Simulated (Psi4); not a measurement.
# CN− (cyanide): BCCD(T)/aug-cc-pVDZ

Aim: the energy change on altering one bond length of CN− (cyanide) at BCCD(T)/aug-cc-pVDZ, from 2 runs. Input form: a Python script.

The results are computed with Psi4 1.11.

6 further runs of the same task are left out: 2 that didn't finish, 4 set aside as unsound or not needed.

## (1) Starting point

CN−: 2 atoms, total charge -1, spin state singlet. As SMILES, `[C-]#N`. The coordinates come from a PBE0-D4/def2-TZVPD relaxation.

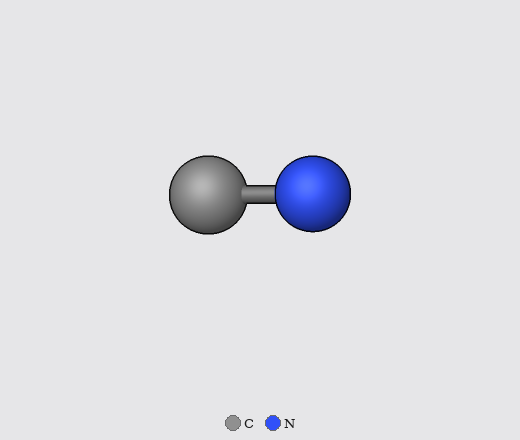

The structure, seen from a chosen angle (carbon grey, nitrogen blue).

## (2) The energy at BCCD(T)/aug-cc-pVDZ

Contents of cn.xyz:

```xyz
2
CN
C      0.499700    -0.161700     0.257300
N     -0.499700     0.161700    -0.257300
```

Contents of job.py:

```python
import psi4

psi4.set_memory(1600000000)
psi4.set_num_threads(1)
psi4.core.set_output_file('output.dat', False)

with open('cn.xyz') as f:
    atoms = ''.join(f.readlines()[2:])
geom = psi4.geometry('-1 1\n' + atoms + '')

psi4.set_options({
    'basis': 'aug-cc-pVDZ',
    'scf_type': 'pk',
    'freeze_core': True,
})

e = psi4.energy("bccd(t)")
print('E =', round(e, 9))
```

The run is started by

```sh
$ python job.py
```

output.dat:

```text
[...]
  Running in c2v symmetry.
[...]
  Nuclear repulsion =   19.000956281889884
[...]
  Multiplicity = 1
[...]
  Nalpha       = 7
  Nbeta        = 7
[...]
    Number of basis functions: 46
[...]
   @RHF iter   1:   -92.23766671187904   -1.03920e+00   1.47569e-02 ADIIS/DIIS
[...]
   @RHF iter  10:   -92.32423545813295   -1.87583e-12   7.33355e-09 DIIS
[...]
    Orbital Energies [Eh]
    ---------------------
    Doubly Occupied:
       1A1   -15.296730     2A1   -10.977810     3A1    -0.933005
       4A1    -0.341358     1B2    -0.194735     1B1    -0.194735
       5A1    -0.191798
[...]
  @RHF Final Energy:   -92.32423545813295
   => Energetics <=
    Nuclear Repulsion Energy =             19.0009562818898843
    One-Electron Energy =                -166.3900414326201940
    Two-Electron Energy =                  55.0648496925973419
    Total Energy =                        -92.3242354581329607
[...]
 Multipole Moments:
 ------------------------------------------------------------------------------------
     Multipole            Electronic (a.u.)      Nuclear  (a.u.)        Total (a.u.)
 ------------------------------------------------------------------------------------
 L = 1.  Multiply by 2.5417464519 to convert [e a0] to [Debye]
 Dipole X            :          0.0000000            0.0000000            0.0000000
 Dipole Y            :          0.0000000           -0.0000000           -0.0000000
 Dipole Z            :         -0.1635505            0.0015679           -0.1619826
 Magnitude           :                                                    0.1619826
[...]
      * MP2 total energy                      =  -92.618125131765638
[...]
      * CCSD total energy                     =  -92.623941430524226
[...]
      * CCSD total energy                     =  -92.623095939060377
[...]
      * MP2 total energy                      =  -92.627279300560900
[...]
      * CCSD total energy                     =  -92.623094180941521
[...]
      * CCSD(T) total energy                  =  -92.638631743135065
```

Standard output:

```text
E = -92.638631743
```

It took 11 s on 1 thread of AMD EPYC 7B13 (Zen 3), shared host; peak memory 0.2 GiB.

## (3) The distorted shape, same level

Contents of cn.py:

```python
import psi4

psi4.set_memory('1600 MB')
psi4.set_num_threads(1)
psi4.core.set_output_file('psi4.out', False)

mol = psi4.geometry("""
-1 1
C      0.99210433    -0.34221617     0.49837369
N     -0.95294164     0.26082000    -0.52635487
units au
""")

options = {'basis': 'aug-cc-pVDZ', 'reference': 'rhf', 'scf_type': 'pk', 'freeze_core': True}
psi4.set_options(options)

result = psi4.energy('bccd(t)', molecule=mol)
print('E =', round(result, 9))
```

The run is started by

```sh
$ python cn.py
```

psi4.out:

```text
[...]
  Running in c2v symmetry.
[...]
  Nuclear repulsion =   18.423666470144916
[...]
  Multiplicity = 1
[...]
  Nalpha       = 7
  Nbeta        = 7
[...]
    Number of basis functions: 46
[...]
   @RHF iter   1:   -92.23656899013994   -1.09777e+00   1.45228e-02 ADIIS/DIIS
[...]
   @RHF iter  10:   -92.32031811752755   -2.55795e-12   9.70709e-09 DIIS
[...]
    Orbital Energies [Eh]
    ---------------------
    Doubly Occupied:
       1A1   -15.307653     2A1   -10.992633     3A1    -0.916946
       4A1    -0.349306     5A1    -0.194125     1B1    -0.185922
       1B2    -0.185922
[...]
  @RHF Final Energy:   -92.32031811752755
   => Energetics <=
    Nuclear Repulsion Energy =             18.4236664701449158
    One-Electron Energy =                -165.2229562793019682
    Two-Electron Energy =                  54.4789716916295035
    Total Energy =                        -92.3203181175275347
[...]
 Multipole Moments:
 ------------------------------------------------------------------------------------
     Multipole            Electronic (a.u.)      Nuclear  (a.u.)        Total (a.u.)
 ------------------------------------------------------------------------------------
 L = 1.  Multiply by 2.5417464519 to convert [e a0] to [Debye]
 Dipole X            :          0.0000000           -0.0000000           -0.0000000
 Dipole Y            :          0.0000000           -0.0000000           -0.0000000
 Dipole Z            :         -0.1252090            0.0016170           -0.1235920
 Magnitude           :                                                    0.1235920
[...]
      * MP2 total energy                      =  -92.620707510381308
[...]
      * CCSD total energy                     =  -92.624882100442363
[...]
      * CCSD total energy                     =  -92.623918817263871
[...]
      * MP2 total energy                      =  -92.630960285048815
[...]
      * CCSD total energy                     =  -92.623919765063661
[...]
      * CCSD(T) total energy                  =  -92.640548884022436
```

Standard output:

```text
E = -92.640548884
```

Run time: 12 s. Hardware: 1 thread of AMD EPYC 7B13 (Zen 3), shared host; peak memory 0.2 GiB.

## (4) What came out

Level: BCCD(T)/aug-cc-pVDZ, 2 core orbitals frozen.

```
                                                              quantity         value
                                             first shape: total energy  -92.63863 Eh
                      first shape: HOMO energy (Hartree–Fock orbitals)      -5.22 eV
                      first shape: LUMO energy (Hartree–Fock orbitals)       6.38 eV
    first shape: HOMO–LUMO gap (to an unbound level, set by the basis)      11.60 eV
              first shape: correlation energy (2 core orbitals frozen)    -314.4 mEh
                                         distorted shape: total energy  -92.64055 Eh
                  distorted shape: HOMO energy (Hartree–Fock orbitals)      -5.06 eV
                  distorted shape: LUMO energy (Hartree–Fock orbitals)       6.38 eV
distorted shape: HOMO–LUMO gap (to an unbound level, set by the basis)      11.44 eV
          distorted shape: correlation energy (2 core orbitals frozen)    -320.2 mEh
     energy change with the C1–N2 bond stretched from 1.170 to 1.206 Å     -0.052 eV
```

**Reading.** With the C1–N2 bond stretched from 1.170 to 1.206 Å the energy falls by 0.05 eV (5.0 kJ/mol). The first shape isn't relaxed at this level, so the change isn't measured from a minimum.
